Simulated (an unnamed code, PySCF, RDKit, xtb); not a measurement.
**Which structure has the formula C4H7Br?**

Task: start from the formula C4H7Br, draw up candidate structures, narrow them down in stages, and characterise the one that lies lowest at 400 K.

Plan: many cheap relaxations first (GFN2-xTB), then density-functional screening, relaxation at BLYP-D3(BJ)/def2-SVP, vibrations and a final energy. The numbers are computed, not measured.

4 further runs of the same task are left out: 4 set aside as unsound or not needed.

### 1 Candidates

A program enumerates the bonding patterns with one Lewis structure each (two rings at most, one unusual centre or charged pair), with their diastereomers. O–O, O–halogen and N–halogen bonds and N–N–N chains are not drawn. That gives 36 candidates.

c054 C[C]CCBr (triplet); c065 C[C@H]1C[C@@H]1Br; c108 [CH]C(C)(C)Br; c163 [CH]C(C)CBr (triplet); c198 BrCC1CC1; c212 CC[C]CBr; c225 C[C][C@H](C)Br (triplet); c227 C/C=C\CBr; c258 C/C=C/CBr; c271 [CH][C@H](Br)CC; c273 [CH]C[C@H](C)Br; c328 C=C(Br)CC; c336 CC/C=C/Br; c343 [CH]CCCBr (triplet); c364 BrC1CCC1; c384 CC(C)=CBr; c415 C=CCCBr; c442 CC1(Br)CC1; c498 CCC[C]Br; c518 CC(C)[C]Br; c584 CCC[C]Br (triplet); c587 C[C][C@H](C)Br; c590 C=C[C@H](C)Br; c592 [CH]CCCBr; c645 C[C@@H]1C[C@@H]1Br; c656 C/C=C(/C)Br; c701 CC/C=C\Br; c762 CC[C]CBr (triplet); c790 CC(C)[C]Br (triplet); c797 [CH]C(C)(C)Br (triplet); c800 C=C(C)CBr; c815 [CH]C(C)CBr; c896 C[C]CCBr; c914 [CH][C@H](Br)CC (triplet); c953 C/C=C(\C)Br; c993 [CH]C[C@H](C)Br (triplet).

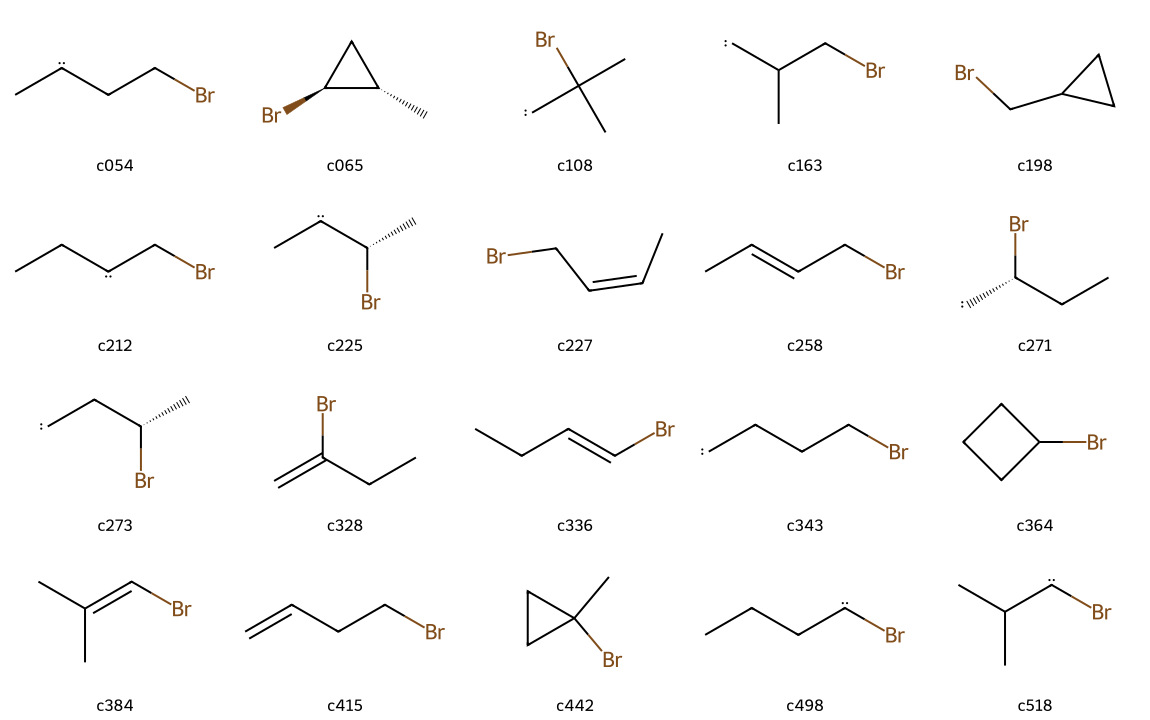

Structural formulas of the candidates (the first 20).

Candidates are built by distance geometry, with a force field where one applies, in up to four conformers (letters a to d). 1 start with atoms placed at random is added, to find patterns that the rules miss.

### 2 First filter: tight binding

All 65 starts are relaxed the same way. One of them, c762a (enumerated, embedded by distance geometry and MMFF94), in full:

File start.xyz:

```xyz
12
c762a
C     -1.482032     0.326656     0.766927
C     -1.949383     1.514224    -0.125382
C     -1.040248     2.628157    -0.054614
C     -0.081063     3.777965     0.051909
Br     1.382394     3.279397     1.283435
H     -2.201014    -0.476288     0.690433
H     -0.540678    -0.050826     0.447025
H     -1.415298     0.667541     1.778602
H     -2.970167     1.851078     0.201442
H     -2.018009     1.183183    -1.171499
H     -0.525158     4.664735     0.428726
H      0.408931     3.968741    -0.872961
```

Started as:

```sh
$ xtb start.xyz --gfn 2 --opt --uhf 2
```

Standard output, cut to the lines that bear on the results:

```text
* xtb version 6.7.1
[...]
          :  # basis functions                  33          :
[...]
          :  # electrons                        30          :
[...]
          :  Hamiltonian                  GFN2-xTB          :
[...]
          :  net charge                          0          :
          :  unpaired electrons                  2          :
[...]
   *** convergence criteria satisfied after 13 iterations ***
[...]
   *** GEOMETRY OPTIMIZATION CONVERGED AFTER 21 ITERATIONS ***
[...]
   *** convergence criteria satisfied after 3 iterations ***
[...]
         ::                     SUMMARY                     ::
         :::::::::::::::::::::::::::::::::::::::::::::::::::::
         :: total energy             -16.063713290138 Eh    ::
         :: gradient norm              0.000580006074 Eh/a0 ::
         :: HOMO-LUMO gap              3.019214043894 eV    ::
         ::.................................................::
         :: SCC energy               -16.272636322027 Eh    ::
         :: -> isotropic ES            0.011235125307 Eh    ::
         :: -> anisotropic ES         -0.001055525995 Eh    ::
         :: -> anisotropic XC          0.012046196404 Eh    ::
         :: -> dispersion             -0.006869334299 Eh    ::
         :: repulsion energy           0.208923031889 Eh    ::
         :: add. restraining           0.000000000000 Eh    ::
         :: total charge               0.000000000000 e     ::
         :::::::::::::::::::::::::::::::::::::::::::::::::::::
[...]
        16        1.0000           -0.3342318              -9.0949 (HOMO)
        17                         -0.2232777              -6.0757 (LUMO)
[...]
          | TOTAL ENERGY              -16.063713290138 Eh   |
          | GRADIENT NORM               0.000580006074 Eh/α |
          | HOMO-LUMO GAP               3.019214043894 eV   |
           -------------------------------------------------
[...]
```

### 3 Distinct minima at GFN2-xTB

65 of the 65 relaxations converged; 1 ended on a minimum already found. 64 distinct structures remain, the lowest 22 here:

```
label  start        SMILES after     spin  energy (kcal/mol)
c364a  drawn            BrC1CCC1  singlet                0.0
c384a  drawn           CC(C)=CBr  singlet                4.8
c656a  drawn         C/C=C(/C)Br  singlet                5.3
c442a  drawn          CC1(Br)CC1  singlet                5.8
c953a  drawn         C/C=C(\C)Br  singlet                6.1
c065a  drawn   C[C@H]1C[C@@H]1Br  singlet                6.3
c645a  drawn  C[C@@H]1C[C@@H]1Br  singlet                6.7
c198a  drawn            BrCC1CC1  singlet                7.1
c198b  drawn            BrCC1CC1  singlet                8.1
c800a  drawn           C=C(C)CBr  singlet                8.8
c328a  drawn           C=C(Br)CC  singlet                8.9
c328b  drawn           C=C(Br)CC  singlet                9.3
c258a  drawn           C/C=C/CBr  singlet                9.3
c336a  drawn           CC/C=C/Br  singlet                9.4
c701a  drawn           CC/C=C\Br  singlet                9.7
c800b  drawn           C=C(C)CBr  singlet               10.0
c336b  drawn           CC/C=C/Br  singlet               10.0
c258b  drawn           C/C=C/CBr  singlet               10.0
c227a  drawn           C/C=C\CBr  singlet               10.7
c590a  drawn       C=C[C@H](C)Br  singlet               11.5
c590b  drawn       C=C[C@H](C)Br  singlet               12.5
c701b  drawn           CC/C=C\Br  singlet               13.0
```

GFN2-xTB has no spin polarisation, so it can't rank spin states and is rough for open shells.

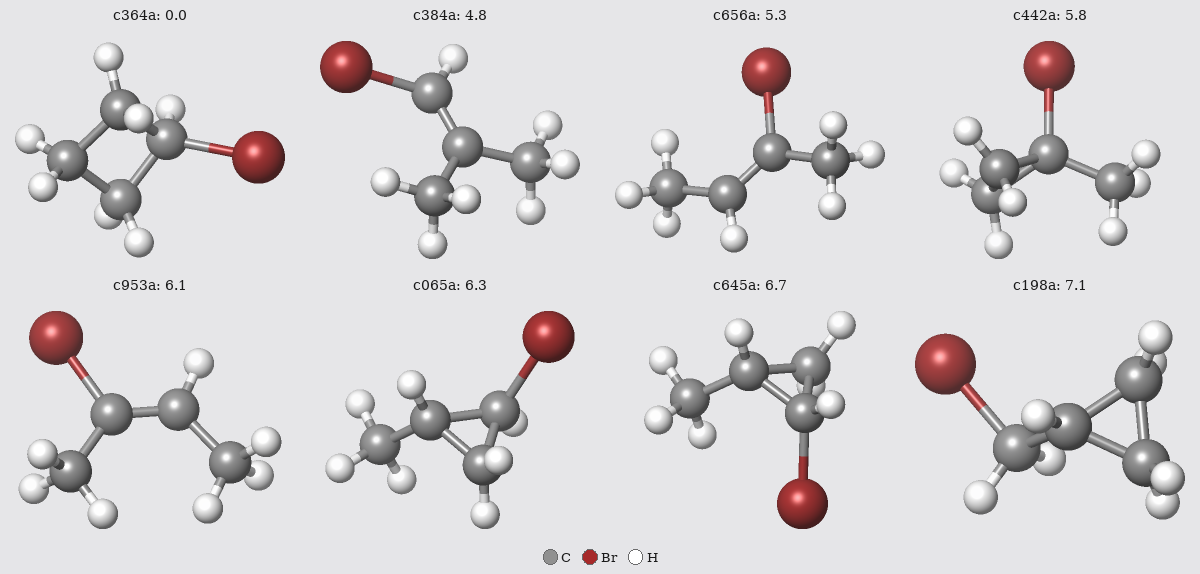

The 8 lowest minima that did not fall apart, with their GFN2-xTB energies in kcal/mol.

### 4 Second filter: single points

A choice of the minima (the low ones first, few conformers of a pattern, up to a cap) and the lowest that fell apart get a single point at r2SCAN-D4/def2-SVP on the tight-binding geometry, and one at HF/STO-3G for comparison. The lowest singlets are also tried as triplets at the same geometry (label ending in t). Within 30 kcal/mol but not screened, among others: c336b, c258b, c227a, c590a, c590b, c701b, c415a, c415c, c415b. The first, c364a:

File input.yaml:

```yaml
crystal:
  periodic: [false, false, false]
  atoms:
    - symbol: C
      position_ang: [-1.514992, -0.576433, -0.655053]
    - symbol: C
      position_ang: [-0.654967, -1.476592, 0.233376]
    - symbol: C
      position_ang: [0.488488, -0.457903, 0.089884]
    - symbol: C
      position_ang: [-0.514625, 0.565068, -0.469402]
    - symbol: Br
      position_ang: [-3.346461, -0.241530, -0.050239]
    - symbol: H
      position_ang: [-1.603821, -0.924212, -1.683040]
    - symbol: H
      position_ang: [-0.472849, -2.481559, -0.141875]
    - symbol: H
      position_ang: [-1.030056, -1.540358, 1.252775]
    - symbol: H
      position_ang: [0.991794, -0.175229, 1.010972]
    - symbol: H
      position_ang: [1.231202, -0.761686, -0.644422]
    - symbol: H
      position_ang: [-0.836130, 1.285831, 0.279559]
    - symbol: H
      position_ang: [-0.226761, 1.097589, -1.373769]
basis:
  gaussian: {orbitals: def2-SVP}
scf: {lower_state_search: "off"}
hamiltonian: {xc: r2scan, dispersion: d4}
```

Started as:

```sh
$ dft run input.yaml --threads 2 --pin off --max-ram 4350MiB --events-out events.jsonl --progress --plain --runs-dir runs
```

Standard output, cut to the lines that bear on the results:

```text
Warning: RAYON_NUM_THREADS=2 ignored (pool sized by the plan → 2); use --threads N
Functional definition: r2SCAN
  name "r2SCAN"
[...]
1383 factors; their error is unknown
[...]
mean field -74293.46000038 eV, -2730.2342970983 hartree, gradient 2.8e-6 eV, S^2 0.000000; 0 other end points of the search recorded, 0 dependent functions left out
reference -74293.46000978 eV, -2730.2342974436 hartree; 33, 33 occupied and 90, 90 virtual orbitals, 1383 factors
Total energy: -74293.52449862 eV, -2730.2366673646 hartree
Checks for a lower state left out: stability, starts, cluster_reference, orbital_swaps, neighbouring_geometries, increment
```

Wall time 4.5 s (2 threads of Intel Xeon at 2.50GHz (Skylake/Cascade Lake), shared host).

Relative energies in kcal/mol, each column from its lowest structure that stays in one piece:

```
 label              SMILES     spin  GFN2-xTB  HF/STO-3G  r2SCAN-D4/def2-SVP
 c656a         C/C=C(/C)Br  singlet       5.3       15.3                 0.0
 c384a           CC(C)=CBr  singlet       4.8       14.7                 1.2
 c953a         C/C=C(\C)Br  singlet       6.1       16.9                 1.6
 c800a           C=C(C)CBr  singlet       8.8       20.7                 3.2
 c258a           C/C=C/CBr  singlet       9.3       20.2                 3.5
 c328b           C=C(Br)CC  singlet       9.3       19.5                 3.8
 c328a           C=C(Br)CC  singlet       8.9       18.6                 4.0
 c800b           C=C(C)CBr  singlet      10.0       21.6                 5.1
 c701a           CC/C=C\Br  singlet       9.7       18.0                 5.3
 c336a           CC/C=C/Br  singlet       9.4       17.8                 6.0
 c364a            BrC1CCC1  singlet       0.0        0.0                 6.7
 c442a          CC1(Br)CC1  singlet       5.8       16.4                 7.2
 c198a            BrCC1CC1  singlet       7.1       17.7                 8.0
 c065a   C[C@H]1C[C@@H]1Br  singlet       6.3       15.5                 8.7
 c645a  C[C@@H]1C[C@@H]1Br  singlet       6.7       16.0                 8.8
 c198b            BrCC1CC1  singlet       8.1       18.4                 9.1
 c587a            Br.CC#CC  singlet      30.5       63.3                29.2
c384at           CC(C)=CBr  triplet         –          –                94.3
c656at         C/C=C(/C)Br  triplet         –          –                94.5
```

### 5 Refinement at BLYP-D3(BJ)/def2-SVP

6 candidates are relaxed at BLYP-D3(BJ)/def2-SVP (chosen among the lowest in one piece). The first, c656a:

File input.yaml:

```yaml
crystal:
  periodic: [false, false, false]
  atoms:
    - symbol: C
      position_ang: [-0.754013, -1.894022, -1.511749]
    - symbol: C
      position_ang: [-0.725101, -0.558196, -0.855526]
    - symbol: C
      position_ang: [-0.540383, -0.289875, 0.426965]
    - symbol: C
      position_ang: [-0.517131, 1.064056, 1.049289]
    - symbol: Br
      position_ang: [-0.263725, -1.698939, 1.705965]
    - symbol: H
      position_ang: [-0.590175, -2.695907, -0.797513]
    - symbol: H
      position_ang: [0.016193, -1.945969, -2.280928]
    - symbol: H
      position_ang: [-1.717279, -2.047342, -1.998229]
    - symbol: H
      position_ang: [-0.875940, 0.286551, -1.517607]
    - symbol: H
      position_ang: [-1.293716, 1.144570, 1.810119]
    - symbol: H
      position_ang: [-0.678091, 1.832404, 0.296718]
    - symbol: H
      position_ang: [0.441852, 1.240721, 1.536507]
basis:
  gaussian: {orbitals: def2-SVP}
magnetization: {spin_polarized: false, initial_magnetization: 0}
hamiltonian: {xc: {name: BLYP}, dispersion: d3bj}
scf: {lower_state_search: "off"}
relax: {f_tol: 0.003}
```

Started as:

```sh
$ dft run input.yaml --threads 2 --pin off --max-ram 4350MiB --events-out events.jsonl --progress --plain --runs-dir runs
```

Standard output, cut to the lines that bear on the results:

```text
Warning: RAYON_NUM_THREADS=2 ignored (pool sized by the plan → 2); use --threads N
[...]
Functional definition: BLYP
  name "BLYP"
[...]
1383 factors; their error is unknown
[...]
mean field -74294.68655408 eV, -2730.2793721154 hartree, gradient 4.7e-6 eV, S^2 0.000000; 0 other end points of the search recorded, 0 dependent functions left out
[...]
reference -74294.68688584 eV, -2730.2793843070 hartree; 33, 33 occupied and 90, 90 virtual orbitals, 1383 factors
[...]
Atom 8 at    -0.876508     0.309191    -1.505712 Å, force    -0.000337    -0.000526    -0.000729 eV/Å
Atom 9 at    -1.303098     1.184591     1.841770 Å, force     0.000046    -0.000247     0.000099 eV/Å
Atom 10 at    -0.680981     1.856237     0.290300 Å, force     0.000117     0.001095     0.000129 eV/Å
Atom 11 at     0.455646     1.282864     1.564915 Å, force    -0.000419     0.000020     0.000075 eV/Å
Dipole moment:    -0.047539     0.212085    -0.226734 e Å
Checks for a lower state left out: stability, starts, cluster_reference, orbital_swaps, neighbouring_geometries, increment
```

Wall time 18 s (2 threads of Intel Xeon at 2.50GHz (Skylake/Cascade Lake), shared host).

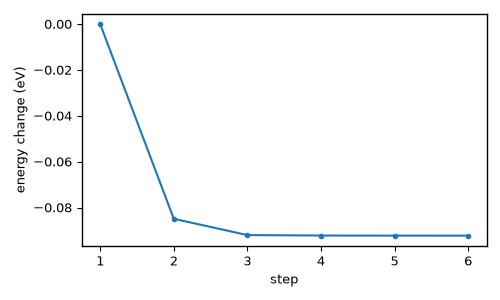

Energy along the run, all evaluated steps.

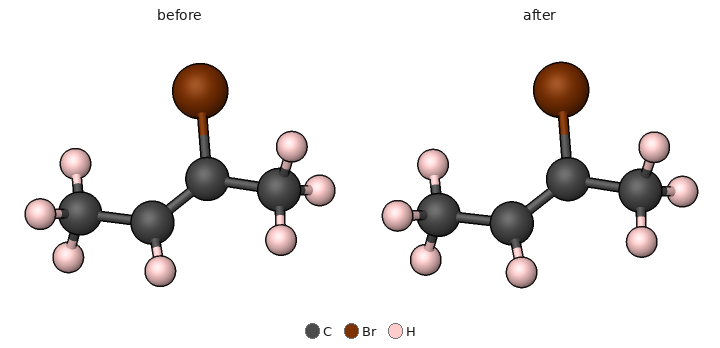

Before and after, at one scale.

After the run. Bond lengths: C1–C2 1.503 Å, C2–C3 1.348 Å, C3–C4 1.505 Å, C3–Br5 1.950 Å, C1–H6 1.105 Å, C1–H7 1.111 Å, C1–H8 1.111 Å, C2–H9 1.105 Å, C4–H10 1.110 Å, C4–H11 1.108 Å, C4–H12 1.110 Å. Some angles: C1–C2–C3 129.0°, C2–C3–C4 126.4°, C2–C3–Br5 120.8°, C4–C3–Br5 112.8°, C1–C2–H9 116.4°, C3–C2–H9 114.7°, C2–C1–H6 111.8°, C2–C1–H7 110.8°, C2–C1–H8 110.8°, C3–C4–H10 111.2°.

### 6 The relaxed candidates

```
label     spin  r2SCAN-D4/def2-SVP (kcal/mol)  BLYP-D3(BJ)/def2-SVP, relaxed (kcal/mol)  time
c656a  singlet                            0.0                                       0.0  18 s
c384a  singlet                            1.2                                       1.1  25 s
c953a  singlet                            1.6                                       1.5  21 s
c800a  singlet                            3.2                                       2.1  41 s
c258a  singlet                            3.5                                       2.5  24 s
c328b  singlet                            3.8                                       3.5  17 s
```

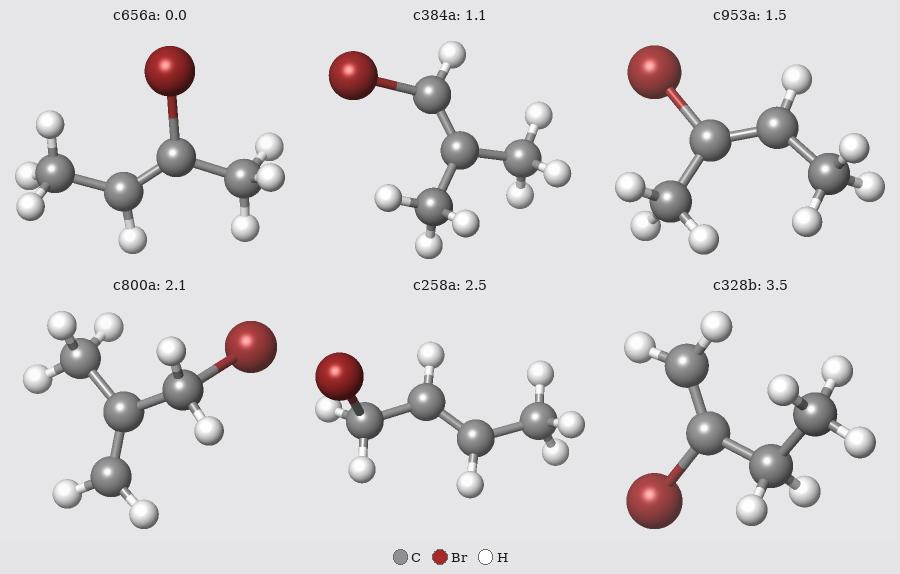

The relaxed structures, with energies at BLYP-D3(BJ)/def2-SVP in kcal/mol.

(Continued in part 2 of 3.)
